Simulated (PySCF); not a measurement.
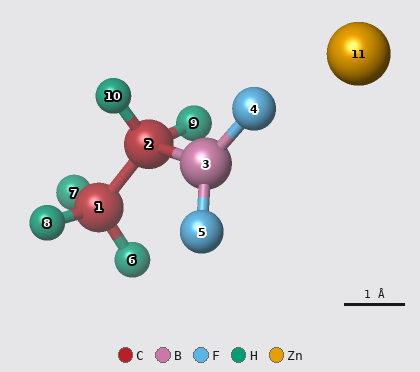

**Figure 1.** The starting structure (ball-and-stick view, seen at a tilt; atoms are numbered from 1 in the order of the input). Sticks mark near contacts.

# Run report: C$_{2}$H$_{5}$BF$_{2}$Zn (charge +2), geometry relaxation

The run: geometry relaxation of C$_{2}$H$_{5}$BF$_{2}$Zn, charge +2. Method and program: PBE0-D3(BJ)/def2-SVP geometry optimisation, gas phase (PySCF 2.14.0).

The input
```
{"job": {"xc": "PBE0", "basis": "def2-SVP", "d3": "d3bj", "grid": 1, "kind": "geom"}, "charge": 2, "multiplicity": 1}
C     -1.210544    -0.388199     0.106362
C     -0.065740     0.504109     0.198733
B      1.430892    -0.056800    -0.326592
F      2.463636     0.751010    -0.311058
F      1.537182    -1.253753    -0.743293
H     -1.481877    -0.677391    -0.935537
H     -2.186270     0.154663     0.266045
H     -1.214732    -1.218021     0.822015
H     -0.173688     1.418944    -0.409194
H      0.229706     0.696477     1.251298
Zn     4.983908     1.306586    -0.663553
```

The first line tells a small driver script what to run in PySCF; the rest is the geometry in Å.

Command:
```bash
OMP_NUM_THREADS=1 python <driver script> task.json out
```

What the program printed
```
step   0  E = -2081.38378884  max force = 0.036776
step   1  E = -2081.39061712  max force = 0.014529
step   2  E = -2081.39255384  max force = 0.017424
step   3  E = -2081.39464340  max force = 0.018537
step   4  E = -2081.39690776  max force = 0.020016
step   5  E = -2081.39926243  max force = 0.020337
step   6  E = -2081.24059905  max force = 0.520363
step   7  E = -2081.40216824  max force = 0.031488
step   8  E = -2081.40497599  max force = 0.012022
step   9  E = -2081.40593539  max force = 0.008481
step  10  E = -2081.40638200  max force = 0.004949
step  11  E = -2081.40660920  max force = 0.003379
step  12  E = -2081.40678011  max force = 0.001958
step  13  E = -2081.40686159  max force = 0.000940
step  14  E = -2081.40687003  max force = 0.000668
step  15  E = -2081.40687316  max force = 0.000860
step  16  E = -2081.40687503  max force = 0.001119
step  17  E = -2081.40688398  max force = 0.000751
step  18  E = -2081.40689260  max force = 0.000302
optimisation converged
```

Trajectory as extended XYZ (Å, eV, eV/Å), 19 frames, from step=0 to step=18
```
11
Properties=species:S:1:pos:R:3:forces:R:3 step=0 energy=-56637.33773
C    -1.2105   -0.3882    0.1064    0.0723  -0.4125  -0.1891
C    -0.0657    0.5041    0.1987    0.4406   0.1898  -0.0815
B     1.4309   -0.0568   -0.3266   -1.8911  -0.5620   0.1840
F     2.4636    0.7510   -0.3111    1.3621   1.2071   0.0869
F     1.5372   -1.2537   -0.7433    0.1841  -0.6284  -0.2135
H    -1.4819   -0.6774   -0.9355    0.0773  -0.1898  -0.1036
H    -2.1863    0.1547    0.2661   -0.1270   0.2982   0.1960
H    -1.2147   -1.2180    0.8220   -0.0370  -0.1580  -0.0325
H    -0.1737    1.4189   -0.4092    0.1109   0.2116   0.0162
H     0.2297    0.6965    1.2513    0.1282   0.1760   0.1105
Zn    4.9839    1.3066   -0.6635   -0.3204  -0.1319   0.0266
11
Properties=species:S:1:pos:R:3:forces:R:3 step=1 energy=-56637.52354
C    -1.1697   -0.3964    0.0933   -0.2366  -0.1103  -0.2057
C    -0.0585    0.5554    0.2137    0.2032   0.1591   0.0778
B     1.3666   -0.0353   -0.3144   -0.4221  -0.1522   0.0216
F     2.4261    0.8137   -0.2938    0.7471   0.2192  -0.0918
F     1.5358   -1.2313   -0.7393    0.1738  -0.0981  -0.0336
H    -1.4272   -0.7035   -0.9495    0.0650  -0.0590   0.0688
H    -2.1424    0.1683    0.2737    0.0546   0.0628   0.0873
H    -1.1577   -1.2458    0.7884    0.0352  -0.0193  -0.0392
H    -0.1754    1.4896   -0.3714    0.0137  -0.0030   0.1235
H     0.2390    0.7708    1.2682   -0.0364   0.0897  -0.1005
Zn    4.8755    1.0553   -0.7194   -0.5974  -0.0888   0.0918
11
Properties=species:S:1:pos:R:3:forces:R:3 step=2 energy=-56637.57624
C    -1.1661   -0.3939    0.0855   -0.1990  -0.0888  -0.1537
C    -0.0527    0.5607    0.2144    0.2221   0.0831  -0.0082
B     1.3667   -0.0382   -0.3127   -0.5261  -0.2570   0.0419
F     2.4213    0.8221   -0.2937    0.8960   0.2487  -0.1311
F     1.5588   -1.2362   -0.7273    0.1521   0.0205   0.0029
H    -1.4218   -0.7015   -0.9555    0.0517  -0.0346   0.0518
H    -2.1314    0.1776    0.2835    0.0642   0.0390   0.0671
H    -1.1465   -1.2489    0.7729    0.0252  -0.0189  -0.0259
H    -0.1683    1.4994   -0.3596   -0.0067   0.0268   0.0684
H     0.2421    0.7828    1.2654   -0.0373   0.0608  -0.0180
Zn    4.8101    1.0170   -0.7234   -0.6423  -0.0797   0.1048
11
Properties=species:S:1:pos:R:3:forces:R:3 step=3 energy=-56637.63310
C    -1.1595   -0.3951    0.0761   -0.1965  -0.0712  -0.1197
C    -0.0507    0.5681    0.2177    0.2985   0.0796  -0.0449
B     1.3671   -0.0288   -0.3030   -0.5852  -0.2873   0.0475
F     2.4267    0.8348   -0.2950    0.9532   0.2759  -0.1414
F     1.5786   -1.2270   -0.7076    0.1498   0.0158   0.0060
H    -1.4086   -0.6999   -0.9656    0.0450  -0.0226   0.0399
H    -2.1217    0.1754    0.2867    0.0589   0.0176   0.0567
H    -1.1321   -1.2567    0.7551    0.0214  -0.0139  -0.0215
H    -0.1703    1.5114   -0.3472   -0.0174   0.0223   0.0578
H     0.2341    0.7933    1.2703   -0.0472   0.0466  -0.0009
Zn    4.7488    0.9654   -0.7378   -0.6806  -0.0628   0.1205
11
Properties=species:S:1:pos:R:3:forces:R:3 step=4 energy=-56637.69472
C    -1.1534   -0.3945    0.0678   -0.2107  -0.0554  -0.1014
C    -0.0442    0.5722    0.2183    0.3354   0.0612  -0.0635
B     1.3679   -0.0272   -0.2958   -0.6641  -0.3080   0.0656
F     2.4284    0.8460   -0.2971    1.0292   0.2751  -0.1667
F     1.6000   -1.2257   -0.6887    0.1623   0.0498   0.0142
H    -1.3988   -0.6950   -0.9745    0.0433  -0.0198   0.0337
H    -2.1111    0.1768    0.2906    0.0567   0.0013   0.0504
H    -1.1208   -1.2616    0.7393    0.0208  -0.0143  -0.0199
H    -0.1661    1.5192   -0.3392   -0.0236   0.0174   0.0559
H     0.2313    0.7993    1.2729   -0.0549   0.0397   0.0013
Zn    4.6790    0.9314   -0.7442   -0.6945  -0.0471   0.1304
11
Properties=species:S:1:pos:R:3:forces:R:3 step=5 energy=-56637.75879
C    -1.1468   -0.3966    0.0588   -0.2251  -0.0352  -0.0845
C    -0.0400    0.5768    0.2195    0.3835   0.0464  -0.0845
B     1.3691   -0.0185   -0.2861   -0.7353  -0.3261   0.0804
F     2.4356    0.8601   -0.3005    1.0458   0.2974  -0.1700
F     1.6234   -1.2161   -0.6667    0.1701   0.0382   0.0086
H    -1.3864   -0.6924   -0.9850    0.0452  -0.0182   0.0286
H    -2.1034    0.1699    0.2925    0.0580  -0.0149   0.0460
H    -1.1068   -1.2698    0.7220    0.0210  -0.0147  -0.0189
H    -0.1679    1.5272   -0.3300   -0.0286   0.0183   0.0535
H     0.2231    0.8054    1.2768   -0.0605   0.0366   0.0069
Zn    4.6124    0.8948   -0.7517   -0.6739  -0.0277   0.1340
11
Properties=species:S:1:pos:R:3:forces:R:3 step=6 energy=-56633.44134
C    -1.0791   -0.4175   -0.0212   -0.8649   0.4687   0.4267
C     0.0323    0.6063    0.2113    0.3966  -0.3741  -0.2662
B     1.3683    0.0294   -0.2158   -2.5768  -0.4496   0.5395
F     2.5182    0.9665   -0.3649  -24.4474   6.8773   6.7139
F     1.8639   -1.1200   -0.4871    0.3676  -0.3039  -0.1319
H    -1.2648   -0.6796   -1.0711    0.1936   0.0673  -0.0962
H    -2.0066    0.1030    0.3222    0.1854  -0.4026  -0.0878
H    -0.9626   -1.3347    0.5696    0.0425   0.0002   0.0320
H    -0.1614    1.5820   -0.2631    0.0373   0.0940  -0.1138
H     0.1748    0.8577    1.2863   -0.0919  -0.0570   0.0945
Zn    3.8293    0.6479   -0.7168   26.7582  -5.9203  -7.1107
11
Properties=species:S:1:pos:R:3:forces:R:3 step=7 energy=-56637.83786
C    -1.1129   -0.4108    0.0209   -0.4725   0.1859   0.0671
C    -0.0087    0.5949    0.2166    0.5271  -0.1768  -0.1466
B     1.3656    0.0152   -0.2524   -1.2589  -0.3619   0.1806
F     2.4750    0.9278   -0.3179   -0.7238   0.5632   0.2669
F     1.7454   -1.1605   -0.5922    0.1714  -0.0300  -0.0432
H    -1.3214   -0.6949   -1.0257    0.1132  -0.0137  -0.0102
H    -2.0589    0.1330    0.3018    0.1005  -0.1478   0.0305
H    -1.0357   -1.3039    0.6537    0.0485  -0.0112  -0.0129
H    -0.1730    1.5577   -0.2972   -0.0198   0.0456   0.0189
H     0.1974    0.8349    1.2838   -0.1047   0.0304   0.0220
Zn    4.2394    0.7476   -0.7419    1.6192  -0.0837  -0.3733
11
Properties=species:S:1:pos:R:3:forces:R:3 step=8 energy=-56637.91427
C    -1.1352   -0.4064    0.0349   -0.1238   0.0317  -0.0195
C    -0.0288    0.5885    0.2199    0.2823   0.0093  -0.0674
B     1.3575    0.0077   -0.2606   -0.4625  -0.2515   0.0519
F     2.4655    0.9024   -0.3140    0.6182   0.2289  -0.0979
F     1.6955   -1.1777   -0.6124    0.0663  -0.0221  -0.0094
H    -1.3471   -0.6933   -1.0126    0.0246  -0.0147  -0.0035
H    -2.0870    0.1362    0.3038    0.0214  -0.0244   0.0311
H    -1.0633   -1.2954    0.6739    0.0217  -0.0169  -0.0143
H    -0.1817    1.5493   -0.3032   -0.0208   0.0135   0.0269
H     0.1904    0.8249    1.2853   -0.0465   0.0221   0.0133
Zn    4.4464    0.8046   -0.7655   -0.3811   0.0243   0.0889
11
Properties=species:S:1:pos:R:3:forces:R:3 step=9 energy=-56637.94037
C    -1.1343   -0.4060    0.0308   -0.1074   0.0312  -0.0070
C    -0.0199    0.5875    0.2172    0.1730  -0.0008  -0.0367
B     1.3518    0.0003   -0.2589   -0.3731  -0.2353   0.0396
F     2.4677    0.9094   -0.3185    0.4361   0.1695  -0.0727
F     1.7124   -1.1804   -0.6056    0.0357   0.0319   0.0010
H    -1.3419   -0.6913   -1.0169    0.0186  -0.0075  -0.0028
H    -2.0809    0.1338    0.3132    0.0205  -0.0255   0.0232
H    -1.0539   -1.2992    0.6632    0.0178  -0.0156  -0.0134
H    -0.1755    1.5514   -0.2993   -0.0120   0.0086   0.0152
H     0.1897    0.8272    1.2839   -0.0345   0.0144   0.0086
Zn    4.3970    0.8083   -0.7597   -0.1747   0.0293   0.0450
11
Properties=species:S:1:pos:R:3:forces:R:3 step=10 energy=-56637.95253
C    -1.1372   -0.4062    0.0268   -0.0252   0.0191   0.0108
C    -0.0098    0.5860    0.2151    0.0076   0.0220   0.0135
B     1.3409   -0.0100   -0.2559   -0.1867  -0.2241  -0.0040
F     2.4855    0.9103   -0.3343   -0.0339   0.1518   0.0324
F     1.7303   -1.1824   -0.5960   -0.0271   0.0169   0.0056
H    -1.3383   -0.6862   -1.0218    0.0022   0.0116  -0.0061
H    -2.0757    0.1243    0.3349    0.0106  -0.0153   0.0111
H    -1.0388   -1.3084    0.6442    0.0051  -0.0071  -0.0070
H    -0.1710    1.5547   -0.2904    0.0020   0.0024  -0.0100
H     0.1836    0.8309    1.2837   -0.0091  -0.0027   0.0051
Zn    4.3428    0.8277   -0.7567    0.2545   0.0255  -0.0514
11
Properties=species:S:1:pos:R:3:forces:R:3 step=11 energy=-56637.95871
C    -1.1420   -0.4014    0.0300   -0.0065  -0.0003  -0.0017
C    -0.0062    0.5808    0.2140   -0.0073   0.0113   0.0129
B     1.3401   -0.0286   -0.2604   -0.1399  -0.1738   0.0006
F     2.4802    0.9003   -0.3367    0.0995   0.0501  -0.0214
F     1.7222   -1.2032   -0.6002   -0.0219   0.0998   0.0215
H    -1.3502   -0.6785   -1.0183   -0.0040   0.0099  -0.0008
H    -2.0749    0.1369    0.3420    0.0024  -0.0064   0.0115
H    -1.0491   -1.3049    0.6464    0.0034  -0.0072  -0.0076
H    -0.1594    1.5496   -0.2940    0.0022  -0.0069  -0.0051
H     0.1930    0.8253    1.2816   -0.0048  -0.0058   0.0014
Zn    4.3586    0.8646   -0.7549    0.0770   0.0293  -0.0113
11
Properties=species:S:1:pos:R:3:forces:R:3 step=12 energy=-56637.96336
C    -1.1485   -0.3981    0.0337    0.0333  -0.0160  -0.0082
C    -0.0027    0.5750    0.2142   -0.0240   0.0206   0.0144
B     1.3353   -0.0483   -0.2641   -0.0308  -0.0870  -0.0085
F     2.4881    0.8827   -0.3502    0.1007   0.0110  -0.0270
F     1.7117   -1.2228   -0.6011   -0.0223   0.0643   0.0139
H    -1.3661   -0.6665   -1.0147   -0.0106   0.0125   0.0007
H    -2.0737    0.1436    0.3606   -0.0064   0.0013   0.0101
H    -1.0549   -1.3073    0.6419   -0.0013  -0.0047  -0.0043
H    -0.1506    1.5445   -0.2939    0.0020  -0.0091  -0.0036
H     0.1998    0.8188    1.2813    0.0015  -0.0100   0.0006
Zn    4.3739    0.9194   -0.7581   -0.0420   0.0171   0.0117
11
Properties=species:S:1:pos:R:3:forces:R:3 step=13 energy=-56637.96558
C    -1.1529   -0.3963    0.0381    0.0374  -0.0196  -0.0089
C     0.0038    0.5672    0.2142   -0.0384   0.0133   0.0136
B     1.3301   -0.0721   -0.2697    0.0314  -0.0021  -0.0069
F     2.4939    0.8668   -0.3671    0.0382  -0.0302  -0.0169
F     1.7036   -1.2455   -0.6032   -0.0081   0.0440   0.0043
H    -1.3834   -0.6518   -1.0104   -0.0097   0.0133   0.0015
H    -2.0681    0.1482    0.3861   -0.0080   0.0008   0.0076
H    -1.0571   -1.3132    0.6343   -0.0028  -0.0026  -0.0016
H    -0.1393    1.5378   -0.2928    0.0022  -0.0088  -0.0029
H     0.2108    0.8095    1.2807    0.0062  -0.0128   0.0005
Zn    4.3707    0.9902   -0.7608   -0.0483   0.0048   0.0095
11
Properties=species:S:1:pos:R:3:forces:R:3 step=14 energy=-56637.96580
C    -1.1521   -0.4004    0.0401    0.0225  -0.0081  -0.0051
C     0.0037    0.5647    0.2160   -0.0137   0.0067   0.0040
B     1.3286   -0.0738   -0.2720    0.0343   0.0287  -0.0037
F     2.4971    0.8659   -0.3754   -0.0105  -0.0159   0.0003
F     1.7030   -1.2454   -0.6055   -0.0019  -0.0061  -0.0074
H    -1.3889   -0.6474   -1.0087   -0.0048   0.0098  -0.0002
H    -2.0656    0.1396    0.3992   -0.0039  -0.0035   0.0072
H    -1.0513   -1.3215    0.6290   -0.0012  -0.0030  -0.0017
H    -0.1420    1.5355   -0.2893    0.0008  -0.0026   0.0008
H     0.2130    0.8041    1.2826    0.0038  -0.0080   0.0026
Zn    4.3667    1.0196   -0.7664   -0.0254   0.0018   0.0032
11
Properties=species:S:1:pos:R:3:forces:R:3 step=15 energy=-56637.96589
C    -1.1493   -0.4067    0.0425   -0.0035   0.0030  -0.0018
C     0.0038    0.5613    0.2185    0.0067  -0.0042  -0.0042
B     1.3279   -0.0741   -0.2756    0.0234   0.0408   0.0006
F     2.4951    0.8704   -0.3827   -0.0442  -0.0117   0.0098
F     1.7045   -1.2436   -0.6111    0.0033  -0.0222  -0.0112
H    -1.3936   -0.6433   -1.0068    0.0005   0.0042  -0.0009
H    -2.0619    0.1264    0.4146    0.0016  -0.0067   0.0066
H    -1.0419   -1.3327    0.6224    0.0013  -0.0048  -0.0032
H    -0.1459    1.5329   -0.2837   -0.0007   0.0021   0.0059
H     0.2167    0.7962    1.2853    0.0006  -0.0027   0.0038
Zn    4.3568    1.0541   -0.7739    0.0110   0.0022  -0.0053
11
Properties=species:S:1:pos:R:3:forces:R:3 step=16 energy=-56637.96594
C    -1.1439   -0.4180    0.0456   -0.0304   0.0127   0.0020
C     0.0021    0.5571    0.2235    0.0323  -0.0133  -0.0140
B     1.3282   -0.0681   -0.2803    0.0043   0.0394   0.0044
F     2.4892    0.8828   -0.3911   -0.0575   0.0026   0.0150
F     1.7087   -1.2345   -0.6205    0.0068  -0.0366  -0.0125
H    -1.3977   -0.6399   -1.0045    0.0057  -0.0025  -0.0021
H    -2.0575    0.1016    0.4353    0.0075  -0.0071   0.0057
H    -1.0250   -1.3510    0.6119    0.0048  -0.0073  -0.0053
H    -0.1561    1.5304   -0.2724   -0.0026   0.0075   0.0119
H     0.2197    0.7846    1.2909   -0.0031   0.0028   0.0054
Zn    4.3444    1.0960   -0.7887    0.0322   0.0018  -0.0105
11
Properties=species:S:1:pos:R:3:forces:R:3 step=17 energy=-56637.96618
C    -1.1401   -0.4251    0.0468   -0.0323   0.0094   0.0029
C     0.0006    0.5551    0.2271    0.0296  -0.0115  -0.0128
B     1.3292   -0.0611   -0.2824   -0.0072   0.0173   0.0028
F     2.4825    0.8943   -0.3939   -0.0386   0.0107   0.0092
F     1.7127   -1.2259   -0.6263    0.0048  -0.0227  -0.0065
H    -1.3974   -0.6400   -1.0039    0.0049  -0.0031  -0.0010
H    -2.0554    0.0857    0.4447    0.0087  -0.0044   0.0042
H    -1.0141   -1.3617    0.6057    0.0058  -0.0061  -0.0067
H    -0.1637    1.5301   -0.2635   -0.0020   0.0070   0.0128
H     0.2204    0.7780    1.2951   -0.0031   0.0019   0.0047
Zn    4.3375    1.1116   -0.7999    0.0294   0.0016  -0.0096
11
Properties=species:S:1:pos:R:3:forces:R:3 step=18 energy=-56637.96642
C    -1.1384   -0.4287    0.0475   -0.0155   0.0023   0.0024
C     0.0000    0.5540    0.2294    0.0102  -0.0054  -0.0064
B     1.3299   -0.0564   -0.2832   -0.0056  -0.0027  -0.0016
F     2.4773    0.9024   -0.3953   -0.0118   0.0099   0.0000
F     1.7155   -1.2206   -0.6291    0.0015  -0.0014   0.0005
H    -1.3965   -0.6406   -1.0037    0.0010  -0.0002  -0.0002
H    -2.0544    0.0775    0.4494    0.0042  -0.0006   0.0033
H    -1.0081   -1.3673    0.6021    0.0048  -0.0042  -0.0061
H    -0.1682    1.5305   -0.2570    0.0000   0.0041   0.0105
H     0.2206    0.7745    1.2979   -0.0009  -0.0025   0.0030
Zn    4.3344    1.1157   -0.8084    0.0122   0.0006  -0.0053
```

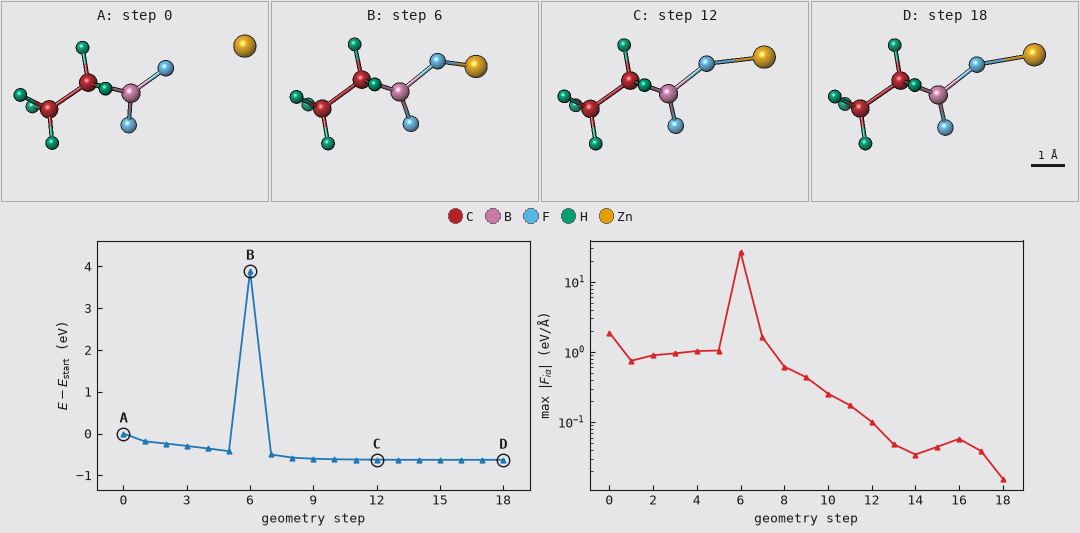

**Figure 2.** Frames of the relaxation (ball-and-stick view, seen at a tilt) above the curves, on which the letters mark them (steps are counted from 0).

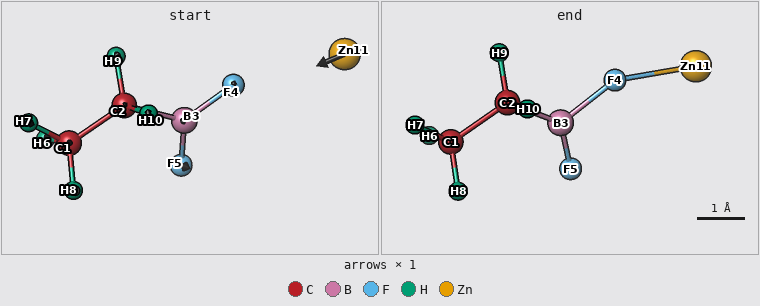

**Figure 3.** Before (left) and after (right) the relaxation, at one scale (ball-and-stick view, seen at a tilt). The black arrows give the displacements, at true length. Zn11 moves most after the best rigid fit: 0.68 Å. Largest moves by element: Zn 0.68 Å, H 0.29 Å, F 0.26 Å, B 0.13 Å, C 0.11 Å. Among the contacts that change: F4–Zn11 2.605 → 1.914 Å, B3–F4 1.311 → 1.499 Å, C2–B3 1.682 → 1.550 Å, C1–C2 1.454 → 1.515 Å. New bonds form: F4–Zn11 (2.60 → 1.91 Å). Among the angles that change: C2–B3–F5 119.4° → 135.2°, F4–B3–F5 121.2° → 109.4°, H6–C1–H7 92.7° → 103.7°. The energy falls by 0.629 eV in 18 geometry steps. Largest force component: 1.9 eV/Å at the start, 0.015 eV/Å at the end. (Atoms are counted from 1 in the order of the input.)

Key numbers

```json
{"quantity": "outcome", "value": "converged"}
{"quantity": "total energy", "value": "−2081.406893 hartree"}
{"quantity": "point group", "value": "C1"}
{"quantity": "hardware", "value": "1 CPU thread, shared host"}
{"quantity": "wall time", "value": "2.1 min"}
{"quantity": "peak memory", "value": "0.53 GiB"}
```

Hardware used: one thread of Arm Neoverse V2. The machine was shared with other jobs.
